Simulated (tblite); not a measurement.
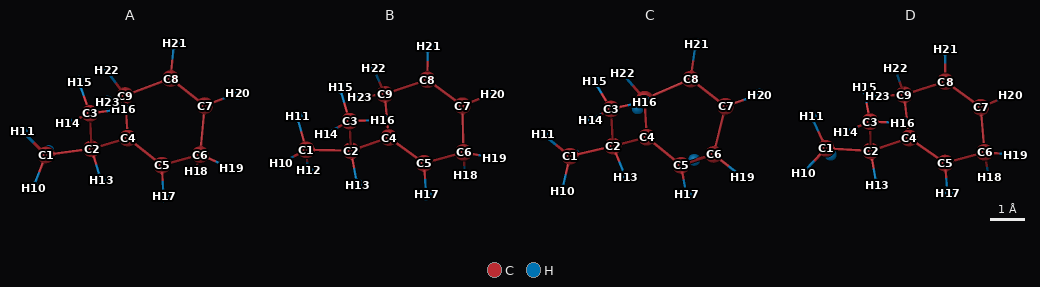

4 geometries from one relaxation of C9H14, in shuffled order. A ball-and-stick model, seen at a tilt.

Theory: GFN2-xTB geometry optimisation, gas phase (tblite). 

**Order the frames from highest to lowest energy.**

C, A, D, B. They are steps 0, 54, 80, 140, at +16.0 kcal/mol, +3.18 kcal/mol, +1.78 kcal/mol relative to the last. After 140 geometry steps the energy has fallen by 16.0 kcal/mol. The atom that moves furthest after the best rigid fit is H18 (1.11 Å). By element the largest moves are H 1.11 Å, C 0.45 Å. Some distances before and after: C2–C3 1.480 → 1.532 Å, C2–H13 1.142 → 1.096 Å, C6–H18 1.131 → 1.098 Å, C1–H10 1.120 → 1.088 Å. Bond angles that change, for instance: C4–C9–C8 104.6° → 112.9°, C6–C7–C8 114.6° → 123.0°, C4–C5–C6 116.4° → 124.7°. Groups turn about C1–C2 by about 55°, C5–C6 by about 40°, C6–C7 by about 40°. Cost: 1.1 s on 1 thread of Arm Neoverse V1, on a shared host.
